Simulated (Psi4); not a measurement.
CH5O (charge +1): property calculation

System: CH5O, charge +1, SMILES C[OH2+].
Method: PBE/aug-pcseg-0, RKS (Psi4 1.11).

The geometry comes from this level: PBE0-D4/def2-TZVP.

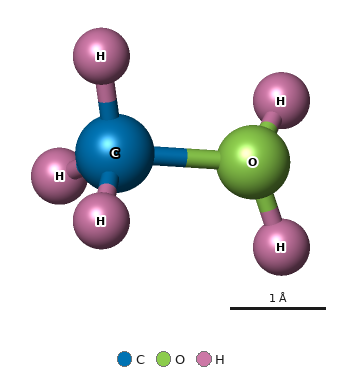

The input geometry (ball-and-stick view, seen at a tilt).

Summary

| quantity | value |
| --- | --- |
| outcome | converged |
| total energy | −115.555681 hartree |
| basis functions | 41 |
| HOMO | −15.79 eV |
| LUMO | −7.59 eV |
| hardware | 1 thread of Intel Xeon @ 2.50GHz (Skylake/Cascade Lake), 64 GiB of memory available, shared host |
| wall time | 9.6 s |
| peak memory | 0.69 GiB |

Input (job.py)
```python
import psi4

psi4.set_memory(1600000000)
psi4.set_num_threads(1)
psi4.set_output_file('output.dat', False)

geom = psi4.geometry("""
1 1
C     -0.310200    -0.443600    -0.333100
O      0.309300     0.508700     0.643200
H     -0.013400    -1.429700     0.011600
H     -1.380700    -0.292600    -0.230000
H      0.059900    -0.210100    -1.328200
H      0.058900     1.440400     0.510200
H      1.276200     0.426900     0.726300
symmetry c1
""")

psi4.set_options(dict(puream=True, scf_type='pk', dft_radial_points=99, dft_spherical_points=590))

E, wfn = psi4.energy('pbe/aug-pcseg-0', return_wfn=True)
psi4.oeprop(wfn, 'DIPOLE', 'QUADRUPOLE', 'MULLIKEN_CHARGES', 'LOWDIN_CHARGES')
print(f'total energy {E:.8f} hartree = {E * 27.211386:.5f} eV')
```

Run as:
```bash
python job.py
```

The program's output
```
Psi4 1.11 release

   => Loading Basis Set <=

    Name: AUG-PCSEG-0
    Role: ORBITAL
    Keyword: BASIS

         ---------------------------------------------------------
                                   SCF
                              RKS Reference
                        1 Threads,   1525 MiB Core
         ---------------------------------------------------------

  ==> Geometry <==

    Molecular point group: c1
    Full point group: C1

    Geometry (in Angstrom), charge = 1, multiplicity = 1:

       Center              X                  Y                   Z               Mass
    ------------   -----------------  -----------------  -----------------  -----------------
         C           -0.347305184304    -0.526780975612    -0.514070979647    12.000000000000
         O            0.272194815696     0.425519024388     0.462229020353    15.994914619570
         H           -0.050505184304    -1.512880975612    -0.169370979647     1.007825032230
         H           -1.417805184304    -0.375780975612    -0.410970979647     1.007825032230
         H            0.022794815696    -0.293280975612    -1.509170979647     1.007825032230
         H            0.021794815696     1.357219024388     0.329229020353     1.007825032230
         H            1.239094815696     0.343719024388     0.545329020353     1.007825032230

  Running in c1 symmetry.

  Rotational constants: A =      3.49444  B =      0.71649  C =      0.68735 [cm^-1]
  Rotational constants: A = 104760.52890  B =  21479.92561  C =  20606.17381 [MHz]
  Nuclear repulsion =   46.000043756517087

  Charge       = 1
  Multiplicity = 1
  Electrons    = 18
  Nalpha       = 9
  Nbeta        = 9

  ==> Algorithm <==

  SCF Algorithm Type is PK.
  DIIS enabled.
  MOM disabled.
  Fractional occupation disabled.
  Guess Type is SAD.
  Energy threshold   = 1.00e-06
  Density threshold  = 1.00e-06
  Integral threshold = 1.00e-12

  ==> Primary Basis <==

  Basis Set: AUG-PCSEG-0
    Blend: AUG-PCSEG-0
    Number of shells: 29
    Number of basis functions: 41
    Number of Cartesian functions: 41
    Spherical Harmonics?: true
    Max angular momentum: 1

  ==> DFT Potential <==

   => LibXC <=

    Version 7.1.2

   => Composite Functional: PBE <=

    PBE GGA Exchange-Correlation Functional

    Deriv               =              1
    GGA                 =           TRUE
    Meta                =          FALSE

    Exchange Hybrid     =          FALSE
    MP2 Hybrid          =          FALSE

   => Exchange Functionals <=

    1.0000     XC_GGA_X_PBE

   => Correlation Functionals <=

    1.0000     XC_GGA_C_PBE

   => LibXC Density Thresholds  <==

    XC_GGA_C_PBE:  1.00E-12
    XC_GGA_X_PBE:  1.00E-15

   => Molecular Quadrature <=

    Radial Scheme          =       TREUTLER
    Pruning Scheme         =           NONE
    Nuclear Scheme         =       TREUTLER

    Blocking Scheme        =         OCTREE
    BS radius alpha        =              1
    Pruning alpha          =              1
    Radial Points          =             99
    Spherical Points       =            590
    Total Points           =         392379
    Total Blocks           =           2803
    Max Points             =            256
    Max Functions          =             41
    Weights Tolerance      =       1.00E-15

  ==> Integral Setup <==

  Using in-core PK algorithm.
   Calculation information:
      Number of atoms:                   7
      Number of AO shells:              29
      Number of primitives:             42
      Number of atomic orbitals:        41
      Number of basis functions:        41

      Integral cutoff                 1.00e-12
      Number of threads:                 1

  Performing in-core PK
  Using 742182 doubles for integral storage.
  We computed 94796 shell quartets total.
  Whereas there are 94830 unique shell quartets.

  ==> DiskJK: Disk-Based J/K Matrices <==

    J tasked:                  Yes
    K tasked:                   No
    wK tasked:                  No
    Memory [MiB]:              686
    Schwarz Cutoff:          1E-12

  Cached 100.0% of DFT collocation blocks in 0.447 [GiB].

  Minimum eigenvalue in the overlap matrix is 1.8484558934E-03.
  Reciprocal condition number of the overlap matrix is 2.0092026022E-04.
    Using symmetric orthogonalization.

  ==> Pre-Iterations <==

  SCF Guess: Superposition of Atomic Densities via on-the-fly atomic UHF (no occupation information).

   -------------------------
    Irrep   Nso     Nmo
   -------------------------
     A         41      41
   -------------------------
    Total      41      41
   -------------------------

  ==> Iterations <==

                        Total Energy        Delta E     RMS |[F,P]|

   @RKS iter SAD:  -115.50648052681105   -1.15506e+02   0.00000e+00
   @RKS iter   1:  -115.36044462472144    1.46036e-01   1.63326e-02 DIIS/ADIIS
   @RKS iter   2:  -115.20234357633031    1.58101e-01   2.16506e-02 DIIS/ADIIS
   @RKS iter   3:  -115.55044007187144   -3.48096e-01   2.74126e-03 DIIS/ADIIS
   @RKS iter   4:  -115.55477466243684   -4.33459e-03   1.10940e-03 DIIS/ADIIS
   @RKS iter   5:  -115.55567388006077   -8.99218e-04   8.10567e-05 DIIS
   @RKS iter   6:  -115.55568144629983   -7.56624e-06   8.58383e-06 DIIS
   @RKS iter   7:  -115.55568149727431   -5.09745e-08   6.27087e-07 DIIS
  Energy and wave function converged.

  ==> Post-Iterations <==

   Electrons on quadrature grid:
      Ntotal   =   18.0000001258 ; deviation = 1.258e-07

    Orbital Energies [Eh]
    ---------------------

    Doubly Occupied:

       1A    -19.169440     2A    -10.203743     3A     -1.334864
       4A     -0.932744     5A     -0.865853     6A     -0.745775
       7A     -0.685397     8A     -0.618744     9A     -0.580250

    Virtual:

      10A     -0.278820    11A     -0.191842    12A     -0.191245
      13A     -0.152424    14A     -0.130469    15A     -0.114238
      16A     -0.086596    17A     -0.062256    18A     -0.058729
      19A     -0.049297    20A     -0.043844    21A     -0.023417
      22A     -0.012324    23A      0.003219    24A      0.012424
      25A      0.023766    26A      0.034941    27A      0.080084
      28A      0.107237    29A      0.557998    30A      0.565017
      31A      0.581221    32A      0.605085    33A      0.633203
      34A      0.654205    35A      0.660063    36A      0.670174
      37A      0.738053    38A      1.156246    39A      1.286042
      40A      1.349614    41A      1.499496

    Final Occupation by Irrep:
              A
    DOCC [     9 ]
    NA   [     9 ]
    NB   [     9 ]

  @RKS Final Energy:  -115.55568149727431

   => Energetics <=

    Nuclear Repulsion Energy =             46.0000437565170870
    One-Electron Energy =                -241.8777951676125895
    Two-Electron Energy =                  95.6673581272000604
    DFT Exchange-Correlation Energy =     -15.3452882133788506
    Empirical Dispersion Energy =           0.0000000000000000
    VV10 Nonlocal Energy =                  0.0000000000000000
    Total Energy =                       -115.5556814972743069

Computation Completed

Properties will be evaluated at   0.000000,   0.000000,   0.000000 [a0]

Properties computed using the SCF density matrix

 Multipole Moments:

 ------------------------------------------------------------------------------------
     Multipole            Electronic (a.u.)      Nuclear  (a.u.)        Total (a.u.)
 ------------------------------------------------------------------------------------

 L = 1.  Multiply by 2.5417464519 to convert [e a0] to [Debye]
 Dipole X            :          0.7017748           -0.1717733            0.5300016
 Dipole Y            :          1.0429448           -0.4488828            0.5940620
 Dipole Z            :          0.9377264           -1.1367621           -0.1990357
 Magnitude           :                                                    0.8206257

 ------------------------------------------------------------------------------------

	total time  =          8 seconds =       0.13 minutes

Properties will be evaluated at   0.000000,   0.000000,   0.000000 [a0]
OEProp: No title given, name of density matrix used for the following properties is 'SCF density'

 Multipole Moments:

 ------------------------------------------------------------------------------------
     Multipole            Electronic (a.u.)      Nuclear  (a.u.)        Total (a.u.)
 ------------------------------------------------------------------------------------

 L = 1.  Multiply by 2.5417464519 to convert [e a0] to [Debye]
 Dipole X            :          0.7017748           -0.1717733            0.5300016
 Dipole Y            :          1.0429448           -0.4488828            0.5940620
 Dipole Z            :          0.9377264           -1.1367621           -0.1990357
 Magnitude           :                                                    0.8206257

 L = 2.  Multiply by 1.3450342976 to convert [e a0^2] to [Debye ang]
 Quadrupole XX       :        -23.2971064           17.3750816           -5.9220249
 Quadrupole XY       :        -10.1953262           11.0071046            0.8117784
 Quadrupole XZ       :        -10.4930347           11.8469623            1.3539276
 Quadrupole YY       :        -32.2461499           27.1034567           -5.1426932
 Quadrupole YZ       :        -15.6088015           16.7335634            1.1247619
 Quadrupole ZZ       :        -30.7642532           22.0542371           -8.7100161
 Traceless XX        :          5.4720634           -4.8025102            0.6695532
 Traceless YY        :         -3.4769800            4.9258649            1.4488849
 Traceless ZZ        :         -1.9950834           -0.1233547           -2.1184381

 ------------------------------------------------------------------------------------
  Mulliken Charges: (a.u.)
   Center  Symbol    Alpha    Beta     Spin     Total
       1     C     3.29405  3.29405  0.00000 -0.58810
       2     O     4.28666  4.28666  0.00000 -0.57333
       3     H     0.32777  0.32777  0.00000  0.34447
       4     H     0.32774  0.32774  0.00000  0.34453
       5     H     0.33273  0.33273  0.00000  0.33454
       6     H     0.21552  0.21552  0.00000  0.56896
       7     H     0.21553  0.21553  0.00000  0.56894

   Total alpha =  9.00000, Total beta =  9.00000, Total charge =  1.00000

  Lowdin Charges: (a.u.)
   Center  Symbol    Alpha    Beta     Spin     Total
       1     C     3.04091  3.04091  0.00000 -0.08181
       2     O     4.18796  4.18796  0.00000 -0.37592
       3     H     0.39395  0.39395  0.00000  0.21209
       4     H     0.39394  0.39394  0.00000  0.21212
       5     H     0.40100  0.40100  0.00000  0.19801
       6     H     0.29112  0.29112  0.00000  0.41775
       7     H     0.29112  0.29112  0.00000  0.41776

  Total alpha =  9.00000, Total beta =  9.00000, Total charge =  1.00000
```

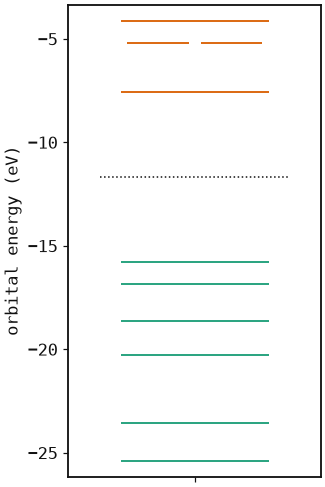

Orbital energies near the frontier; the dotted line parts filled from empty levels, and levels within 0.02 eV of each other stand side by side. Highest filled −15.79 eV, lowest empty −7.59 eV, 8.20 eV apart.
